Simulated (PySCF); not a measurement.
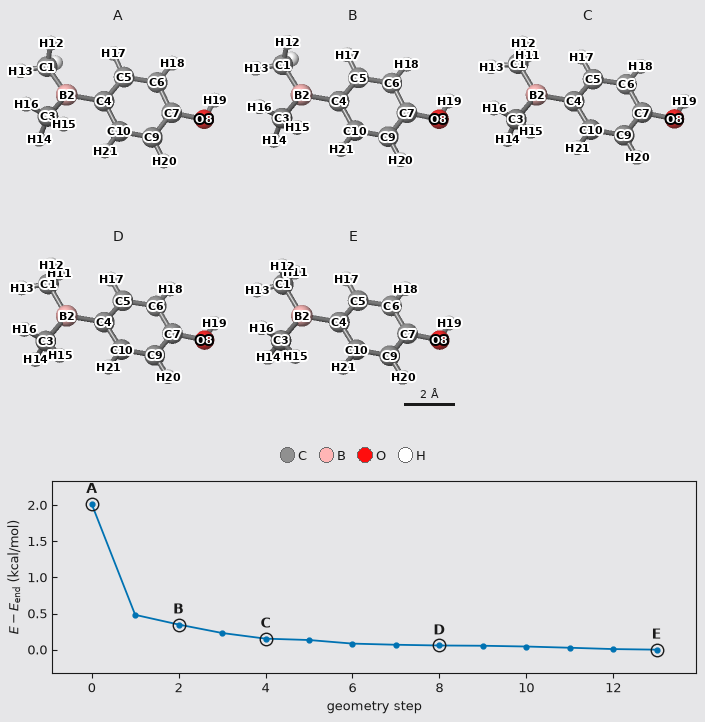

Frames of a relaxation of C8H11BO, marked on the history of the run. The picture is a ball-and-stick view, seen at a tilt.

The start comes from GFN2-xTB.

Level of theory: PBE0-D3(BJ)/def2-SVP geometry optimisation, gas phase (PySCF). 

What happens along the run?

The atom that moves furthest after the best rigid fit is H11 (0.61 Å). By element the largest moves are H 0.61 Å, C 0.28 Å, O 0.04 Å, B 0.01 Å. Some distances before and after: C1–H12 1.091 → 1.107 Å, C7–O8 1.360 → 1.344 Å, C10–H21 1.080 → 1.093 Å, C1–H11 1.088 → 1.099 Å. Among the angles between lasting bonds that change: B2–C3–H15 113.6° → 116.2°, B2–C3–H14 108.8° → 106.6°, C1–B2–C3 119.2° → 117.0°. Among other motions, torsion angles change about B2–C4 by about 20°. The energy falls by 2.01 kcal/mol in 13 geometry steps. From step 0 to 2: H21 moves most (0.20 Å), energy −1.67 kcal/mol. From step 2 to 4: H atoms move most (0.21 Å), energy −0.20 kcal/mol. From step 4 to 8: H atoms move most (0.17 Å), energy −0.09 kcal/mol. From step 8 to 13: H13 moves most (0.16 Å), energy −0.06 kcal/mol.

Run time: the PBE0-D3(BJ)/def2-SVP geometry optimisation behind this (21 atoms in its input) took 11 min of wall time on one thread (processor not recorded).
